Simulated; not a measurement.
**Two runs on C2H3O2**

System: C2H3O2, multiplicity 2, SMILES O=C[CH]O.
Method of the first run: UKS LDA/def2-SVP.

Text and figures count atoms from 1; the logs count them from 0 in places.

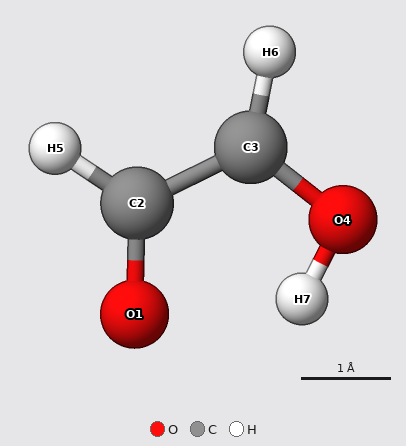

**Figure 1.** The starting structure (ball-and-stick view, seen on its broad side; atoms are numbered from 1 in the order of the input). Bond lengths as drawn: C–C 1.43 Å, C–H 1.10 to 1.12 Å, C–O 1.26 to 1.33 Å and H–O 1.01 Å.

**Input file, the first run**
```yaml
crystal:
  periodic: [false, false, false]
  atoms:
    - { symbol: O, position_ang: [-1.19608293, 0.51589276, 0.46216765] }
    - { symbol: C, position_ang: [-0.78692, -0.29197136, -0.4075733] }
    - { symbol: C, position_ang: [0.6274004, -0.50231743, -0.50426875] }
    - { symbol: O, position_ang: [1.36780401, 0.19072431, 0.35069579] }
    - { symbol: H, position_ang: [-1.47895519, -0.8398639, -1.09357756] }
    - { symbol: H, position_ang: [1.15764925, -1.16743113, -1.20170872] }
    - { symbol: H, position_ang: [0.65421447, 0.69970675, 0.85359489] }
magnetization:
  spin_polarized: true
  initial_magnetization: 1
basis:
  gaussian: { orbitals: def2-SVP }
hamiltonian:
  xc: lda
relax:
  f_tol: 0.002
  max_steps: 150
```

Launched with:
```bash
dft run input.yaml --threads 2 --pin off --max-ram 5120MiB --backend cpu --events-out ev --progress --plain --runs-dir out
```

Hardware: 2 threads of Arm Neoverse V1, 24 GiB of memory available, shared host.

**Output, shortened to warnings, some set-up lines, iterations and results (the first run)**
```
[...]
mean field evaluation 1: about -6157.1733 eV, gradient 3.5e1 eV
mean field evaluation 2: about -6144.4845 eV, gradient 6.6e1 eV
mean field evaluation 4: about -6162.1668 eV, gradient 4.3e0 eV
mean field evaluation 8: about -6162.2349 eV, gradient 1.6e-1 eV
mean field evaluation 16: about -6162.1999 eV, gradient 9.7e-5 eV
[... 5 lines ...]
relax step   5: F+E_penalty+E_count = -6162.24384543 eV  Δ(F+E_penalty+E_count) = -2.829e-3 eV  max|allowed force component| = 1.191e-1 eV/Å  Δτ_max = 0.0083 Å  (33 SCF …
relax step   6: F+E_penalty+E_count = -6162.24471303 eV  Δ(F+E_penalty+E_count) = -8.676e-4 eV  max|allowed force component| = 2.238e-2 eV/Å  Δτ_max = 0.0206 Å  (33 SCF …
relax step   7: F+E_penalty+E_count = -6162.24475883 eV  Δ(F+E_penalty+E_count) = -4.580e-5 eV  max|allowed force component| = 6.322e-3 eV/Å  Δτ_max = 0.0014 Å  (26 SCF …
relax step   8: F+E_penalty+E_count = -6162.24476051 eV  Δ(F+E_penalty+E_count) = -1.685e-6 eV  max|allowed force component| = 1.339e-3 eV/Å  Δτ_max = 0.0003 Å  (21 SCF …
mean field evaluation 64: about -6162.2871 eV, gradient 1.3e-1 eV
mean field -6162.24476051 eV, -226.4583180294 hartree, gradient 2.5e-5 eV, S^2 0.751209; 1 other end points of the search recorded, 0 dependent functions left out
the calculation of the forces begins
reference -6162.24478124 eV, -226.4583187911 hartree; 16, 15 occupied and 55, 56 virtual orbitals, 776 factors
Total energy: -6162.24478124 eV, -226.4583187911 hartree
Atom 0 at    -1.092043     0.526457     0.484793 Å, force     0.000340     0.000086     0.000047 eV/Å
Atom 1 at    -0.754744    -0.290384    -0.402571 Å, force    -0.001339    -0.000052    -0.000236 eV/Å
Atom 2 at     0.648380    -0.510870    -0.511842 Å, force     0.000247     0.000063     0.000274 eV/Å
Atom 3 at     1.330110     0.192241     0.348505 Å, force     0.000107    -0.000154    -0.000480 eV/Å
Atom 4 at    -1.494328    -0.808065    -1.059581 Å, force     0.000401     0.000060     0.000091 eV/Å
Atom 5 at     1.188224    -1.175478    -1.207468 Å, force     0.000305     0.000076     0.000127 eV/Å
Atom 6 at     0.519511     0.670841     0.807494 Å, force    -0.000060    -0.000079     0.000177 eV/Å
Dipole moment:     0.115816    -0.283989    -0.308670 e Å
```

For the second run the input was changed thus:
```diff
-  xc: lda
+  xc: pbe
+  dispersion: d4
```

How does the second run compare with the first run?

The total energies belong to different models, so their difference says nothing on which is more stable or more accurate. The functional changes from LDA to PBE.

**Output, shortened to warnings, some set-up lines, iterations and results (the second run)**
```
[...]
mean field evaluation 1: about -6199.1579 eV, gradient 3.4e1 eV
mean field evaluation 2: about -6185.7449 eV, gradient 6.7e1 eV
mean field evaluation 4: about -6204.0157 eV, gradient 4.4e0 eV
mean field evaluation 8: about -6204.0900 eV, gradient 2.1e-1 eV
mean field evaluation 16: about -6204.0544 eV, gradient 9.5e-5 eV
relax step   1: F+E_penalty+E_count = -6204.14858081 eV  Δ(F+E_penalty+E_count) = +0.000e0 eV  max|allowed force component| = 2.243e-2 eV/Å  Δτ_max = 0.0000 Å  (30 SCF iters, …
relax step   2: F+E_penalty+E_count = -6204.14859797 eV  Δ(F+E_penalty+E_count) = -1.716e-5 eV  max|allowed force component| = 1.115e-2 eV/Å  Δτ_max = 0.0005 Å  (23 SCF …
relax step   3: F+E_penalty+E_count = -6204.14860145 eV  Δ(F+E_penalty+E_count) = -3.475e-6 eV  max|allowed force component| = 3.402e-3 eV/Å  Δτ_max = 0.0003 Å  (23 SCF …
relax step   4: F+E_penalty+E_count = -6204.14860101 eV  Δ(F+E_penalty+E_count) = +4.340e-7 eV  max|allowed force component| = 4.836e-3 eV/Å  Δτ_max = 0.0005 Å  (23 SCF …
mean field evaluation 32: about -6204.0545 eV, gradient 1.5e-2 eV
relax step   5: F+E_penalty+E_count = -6204.14860206 eV  Δ(F+E_penalty+E_count) = -6.143e-7 eV  max|allowed force component| = 6.252e-4 eV/Å  Δτ_max = 0.0002 Å  (22 SCF …
776 factors; their error is unknown
mean field -6204.05446587 eV, -227.9947963615 hartree, gradient 3.0e-5 eV, S^2 0.752893; 1 other end points of the search recorded, 0 dependent functions left out
the calculation of the forces begins
reference -6204.05448835 eV, -227.9947971878 hartree; 16, 15 occupied and 55, 56 virtual orbitals, 776 factors
Total energy: -6204.14862455 eV, -227.9982566291 hartree
Atom 0 at    -1.196258     0.515924     0.462581 Å, force     0.000039    -0.000084    -0.000170 eV/Å
Atom 1 at    -0.786983    -0.291565    -0.407110 Å, force    -0.000279     0.000024     0.000093 eV/Å
Atom 2 at     0.627184    -0.502711    -0.504741 Å, force     0.000178    -0.000232    -0.000268 eV/Å
Atom 3 at     1.367439     0.190762     0.350508 Å, force     0.000625    -0.000250    -0.000203 eV/Å
Atom 4 at    -1.478567    -0.839536    -1.093517 Å, force     0.000223     0.000103     0.000140 eV/Å
Atom 5 at     1.158389    -1.167691    -1.201629 Å, force    -0.000265     0.000313     0.000293 eV/Å
Atom 6 at     0.653904     0.699557     0.853238 Å, force    -0.000522     0.000127     0.000115 eV/Å
Dipole moment:     0.181828    -0.251132    -0.265062 e Å
```

**The two runs side by side**

| quantity | the first run | the second run |
| --- | --- | --- |
| outcome | converged | converged |
| total energy (hartree) | −226.458319 | −227.998257 |
| ⟨S²⟩ | 0.751 | 0.753 |
| largest force (eV/Å) | 0.001 | 0.001 |
| basis functions | 71 | 71 |
| wall time (shared host) | 6.7 s | 7.5 s |
